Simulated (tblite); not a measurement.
# GFN2-xTB run of VHCl3 (SMILES [H][V]([Cl])([Cl])[Cl])

What is the energy difference between two shapes of VHCl3 at GFN2-xTB? 

The calculation is run with tblite 0.8.0.

5 further runs of the same task are left out: 5 set aside as unsound or not needed.

## Step 1: The system as given

VHCl3 has 5 atoms, charge 0, and is taken as a doublet. SMILES: `[H][V]([Cl])([Cl])[Cl]`. Geometry: optimised at GFN2-xTB.

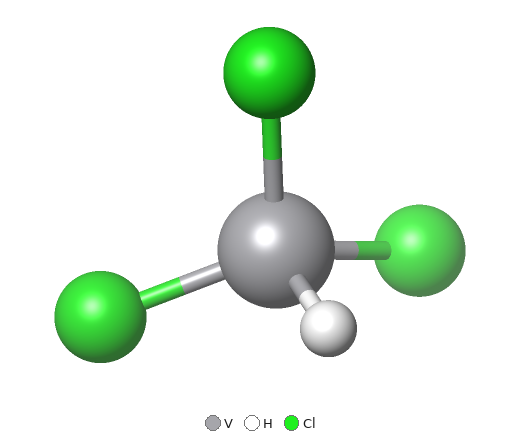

Viewed from a chosen angle; vanadium grey, hydrogen white, chlorine green.

## Step 2: The harmonic vibrations at GFN2-xTB

The input, molecule.xyz:

```xyz
5

V      0.062959    -0.108580    -0.059889
H      0.032974    -0.056567     1.434966
Cl     1.993964     0.163141    -0.434993
Cl    -0.958363     1.652007    -0.505362
Cl    -1.131534    -1.650001    -0.434733
```

The input, xtb_job.py:

```python
# GFN2-xTB harmonic vibrations
import json
import numpy as np
from tblite.interface import Calculator
from tblite.interface import symbols_to_numbers
from ase.data import atomic_masses

symbols = list(map(str, np.loadtxt("molecule.xyz", skiprows=2, usecols=0, dtype=str, ndmin=1)))
numbers = np.array(symbols_to_numbers(symbols))
positions = np.loadtxt("molecule.xyz", skiprows=2, usecols=(1, 2, 3), ndmin=2) / 0.529177210903

calculator = Calculator("GFN2-xTB", numbers, positions, charge=0, uhf=1)
calculator.set("verbosity", 0)
calculator.set("accuracy", 0.01)
calculator.add("spin-polarization", 1.0)
sp = calculator.singlepoint()
h = 0.005  # bohr
n = positions.size
H, D = np.zeros((n, n)), np.zeros((n, 3))
for a in range(n):
    g, d = [], []
    for sign in (1, -1):
        x = positions.ravel().copy()
        x[a] += sign * h
        calculator.update(x.reshape(-1, 3))
        y = calculator.singlepoint()
        g.append(y.get('gradient').ravel())
        d.append(y.get('dipole'))
    H[a], D[a] = (g[0] - g[1]) / (2 * h), (d[0] - d[1]) / (2 * h)
mass = np.repeat(atomic_masses[numbers], 3)
H = (H + H.T) / 2 / np.sqrt(np.outer(mass, mass))
# project out translations and rotations
com = positions - atomic_masses[numbers] @ positions / atomic_masses[numbers].sum()
T = [np.tile(v, len(numbers)) for v in np.eye(3)] + [np.cross(com, v).ravel() for v in np.eye(3)]
U, sv, _ = np.linalg.svd((np.array(T) * np.sqrt(mass)).T)
Q = U[:, (sv > 1e-3 * sv.max()).sum():]
w, V = np.linalg.eigh(Q.T @ H @ Q)
freq = np.sign(w) * np.sqrt(np.abs(w)) * 5140.487
inten = (((Q @ V).T / np.sqrt(mass)) @ D) ** 2
inten = inten.sum(axis=1) * 974.88
print(f"E = {sp.get('energy'):.8f} Eh, max gradient {np.abs(sp.get('gradient')).max():.2e} Eh/bohr")
print("mode   frequency/cm^-1   IR/(km/mol)")
for i, (v, s) in enumerate(zip(freq, inten), 1):
    print(f"{i:4d} {v:14.2f} {s:14.3f}")
zpe = freq[freq > 0].sum() / 2 / 219474.63
print(f"imaginary modes: {(freq < -10).sum()}, zero-point energy {zpe:.6f} Eh = {zpe * 627.5095:.4f} kcal/mol")
out = {k: np.asarray(sp.get(k)).tolist() for k in ("energy", "gradient", "charges", "dipole", "orbital-energies", "orbital-occupations")}
out.update(symbols=symbols, positions=(positions * 0.529177210903).tolist(), frequencies=freq.tolist(), intensities=inten.tolist(), zpe=zpe)
json.dump(out, open("results.json", "w"))
```

The run is started by

```sh
$ python xtb_job.py
```

Standard output:

```text
E = -16.26970193 Eh, max gradient 2.73e-05 Eh/bohr
mode   frequency/cm^-1   IR/(km/mol)
   1         101.73          6.206
   2         113.68          0.029
   3         138.03          0.443
   4         346.85          1.324
   5         396.24         55.672
   6         456.59         81.670
   7         459.64         57.673
   8         645.69         25.213
   9        1807.97          0.916
imaginary modes: 0, zero-point energy 0.010175 Eh = 6.3851 kcal/mol
```

Wall time 1.2 s (1 thread of Intel Xeon at 2.70GHz, shared host).

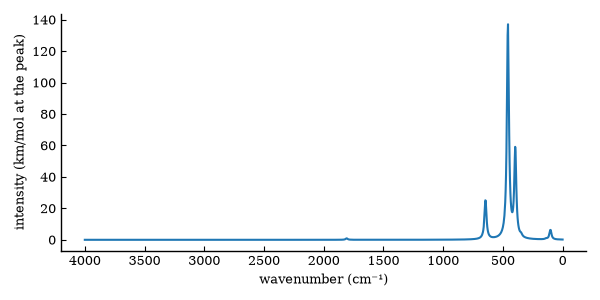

Harmonic infrared spectrum, unscaled, lines broadened by 10 cm⁻¹.

## Step 3: The distorted shape: energy and gradient at GFN2-xTB

The input, xtb_job.py:

```python
"""GFN2-xTB energy and gradient"""
import json
import numpy as np
from tblite.interface import Calculator

symbols = ["V", "H", "Cl", "Cl", "Cl"]
numbers = np.array([23, 1, 17, 17, 17])
positions = np.array([  # bohr
    [-1.713298, -0.425090, 0.236271],
    [-1.765870, -0.332796, 3.053966],
    [3.755264, 0.282401, -0.821917],
    [-3.635111, 2.887902, -0.588311],
    [-3.932516, -3.355753, -0.469089],
])

tb = Calculator("GFN2-xTB", numbers, positions, charge=0, uhf=1)
tb.set("accuracy", 0.1)
tb.add("spin-polarization", 1.0)
wfn = tb.singlepoint()

print(f"Total energy: {wfn.get('energy'):.8f} Eh")
eps = np.atleast_2d(wfn.get("orbital-energies")) * 27.211386
occ = np.atleast_2d(wfn.get("orbital-occupations"))
filled = occ.sum(axis=0) if eps.shape[0] == 1 else occ[0]
homo = np.nonzero(filled > 0.5)[0].max()
print("  MO   occupation   energy/eV")
for i in range(max(0, homo - 4), min(eps.shape[1], homo + 5)):
    print(f"{i + 1:4d} {filled[i]:10.4f} {eps[0, i]:12.4f}")
mu = wfn.get("dipole") * 2.541746
print(f"|mu|: {np.linalg.norm(mu):.4f} D, components " + " ".join(f"{c:.4f}" for c in mu))
q = wfn.get("charges")
g = wfn.get("gradient")
print("atom     charge      dE/dx        dE/dy        dE/dz   (Eh/bohr)")
for i, s in enumerate(symbols):
    print(f"{s:<2}{i + 1:<3} {q[i]:9.4f} {g[i, 0]:12.7f} {g[i, 1]:12.7f} {g[i, 2]:12.7f}")
print(f"gradient norm {np.linalg.norm(g):.6f} Eh/bohr")
out = {k: np.asarray(wfn.get(k)).tolist() for k in ("energy", "gradient", "charges", "dipole", "orbital-energies", "orbital-occupations")}
out.update(symbols=symbols, positions=(positions * 0.529177210903).tolist())
json.dump(out, open("results.json", "w"))
```

The run is started by

```sh
$ python xtb_job.py
```

Standard output:

```text
------------------------------------------------------------
  cycle        total energy    energy error   density error
------------------------------------------------------------
      1     -15.69696176476  -1.5721091E+01   3.4100112E-01
      2     -5.656692466223   1.0040269E+01   8.2037454E-01
      3     -15.98332000798  -1.0326628E+01   2.0514475E-01
      4     -15.99848362976  -1.5163622E-02   1.5121224E-01
      5     -16.13715045074  -1.3866682E-01   1.0060264E-01
      6     -16.13747516925  -3.2471851E-04   9.9623842E-02
      7     -16.16754078571  -3.0065616E-02   9.1759877E-02
      8     -16.17609790045  -8.5571147E-03   8.1119894E-02
      9     -16.18165923586  -5.5613354E-03   7.2891543E-02
     10     -11.27995307463   4.9017062E+00   5.9929163E-01
     11     -11.51481919103  -2.3486612E-01   5.8965202E-01
     12     -11.37926123468   1.3555796E-01   5.9531805E-01
     13     -14.08899418637  -2.7097330E+00   4.5797029E-01
     14     -15.39591833842  -1.3069242E+00   3.2751885E-01
     15     -15.46652703114  -7.0608693E-02   3.1734253E-01
     16     -15.45745437276   9.0726584E-03   3.1865942E-01
[... 76 lines of this table left out ...]
     93     -16.20880126762   2.6419755E-10   1.6938519E-05
     94     -16.20880126928  -1.6616006E-09   6.7247440E-06
     95     -16.20880126934  -5.7784888E-11   6.7966758E-06
     96     -16.20880126934  -1.5383250E-12   5.5656236E-06
     97     -16.20880126933   5.7092109E-12   5.6347193E-06
     98     -16.20880126933   1.3820056E-12   3.8640464E-06
     99     -16.20880126933  -4.1211479E-13   2.8417521E-06
    100     -16.20880126934  -9.5141672E-12   5.6071136E-07
------------------------------------------------------------

 total:                                   0.133 sec
Total energy: -16.20880127 Eh
  MO   occupation   energy/eV
  10     1.0000     -12.8083
  11     1.0000     -11.7300
  12     1.0000     -11.4618
  13     0.9936     -11.1419
  14     0.9257     -11.0766
  15     0.0807     -10.9485
  16     0.0000     -10.5066
  17     0.0000      -9.5745
  18     0.0000      -8.3051
|mu|: 3.0722 D, components -2.6449 -0.9237 -1.2608
atom     charge      dE/dx        dE/dy        dE/dz   (Eh/bohr)
V 1      0.2872   -0.0158747   -0.0187376    0.0056466
H 2     -0.0017   -0.0044539    0.0006221   -0.0016916
Cl3     -0.2410    0.0314875    0.0044604   -0.0059304
Cl4     -0.0362   -0.0095120    0.0037799   -0.0004658
Cl5     -0.0083   -0.0016469    0.0098752    0.0024412
gradient norm 0.043770 Eh/bohr
```

It took 0.37 s on 1 thread of Intel Xeon at 2.70GHz, shared host.

## Step 4: Results

Level: GFN2-xTB.

| quantity | value |
| --- | --- |
| first shape: total energy | -16.26970 Eh |
| first shape: dipole moment | 1.88 D |
| first shape: HOMO energy (as the program lists it) | -10.44 eV |
| first shape: LUMO energy (as the program lists it) | -10.05 eV |
| first shape: largest force on an atom | 0.001 eV/Å |
| first shape: lowest harmonic wavenumber | 102 cm⁻¹ |
| first shape: highest harmonic wavenumber | 1808 cm⁻¹ |
| first shape: zero-point energy | 26.7 kJ/mol |
| distorted shape: total energy | -16.20880 Eh |
| distorted shape: dipole moment | 3.07 D |
| distorted shape: HOMO energy (as the program lists it) | -11.08 eV |
| distorted shape: LUMO energy (as the program lists it) | -10.95 eV |
| distorted shape: largest force on an atom | 1.664 eV/Å |
| energy change with the atoms displaced | 1.657 eV |

**Reading.** With the atoms displaced the energy rises by 1.66 eV (38 kcal/mol). All 9 modes (first shape) are real, so the shape is a minimum at this level. Mulliken charges (distorted shape) run from -0.24 on Cl3 to +0.29 on V1.
